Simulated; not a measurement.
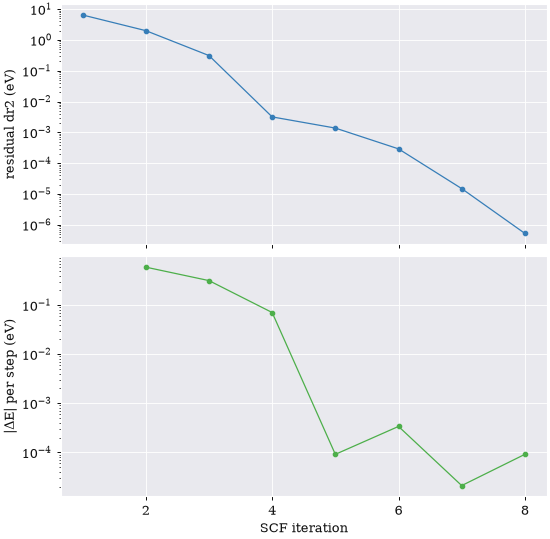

The plot shows the SCF iterations of a calculation: density residual dr2, step-to-step change of the Harris–Foulkes energy.

GaRe2Sb3 (6 atoms in the cell), run with an electronic-structure code.

```
crystal:
  lattice:
    - [4.9998740586, 0.0, 0.0]
    - [-2.4999370293, 4.3300179505, 0.0]
    - [0.0, 0.0, 5.7257416393]
  atoms:
    - { symbol: Ga, position: [0.0, 0.0, 0.0] }
    - { symbol: Re, position: [0.3333333333, 0.6666666667, 0.5] }
    - { symbol: Re, position: [0.6666666667, 0.3333333333, 0.5] }
    - { symbol: Sb, position: [0.3333333333, 0.6666666667, 0.0] }
    - { symbol: Sb, position: [0.6666666667, 0.3333333333, 0.0] }
    - { symbol: Sb, position: [0.0, 0.0, 0.5] }
basis:
  ecutwfc: 420
kpoints:
  mp_grid: { grid: [12, 12, 8] }
hamiltonian:
  xc: pbe
  pseudopotentials: { kind: paw_fr }
scf:
  occupations: { method: gaussian, width: 0.1 }
output:
  forces: true
  eigenvalues: true
  stress: true
magnetization:
  noncollinear: true
  spin_orbit: true
```

Run as:
```bash
dft run input.yaml --threads 1 --pin off --max-ram 2560MiB --backend cpu --events-out ev --progress --plain --runs-dir out
```

**How did this run end?**

It did not finish: the time limit cut it off after 8 iterations. The residual is still falling at the last step (down to 5 × 10⁻⁷).

Timing: the run behind this (6 atoms in its input) was stopped at its time limit after 2.9 min of wall time on one thread of Intel Xeon Platinum 8259CL (Skylake/Cascade Lake), with a peak memory of 1.9 GiB. The host was shared with other jobs. The program was a development build.
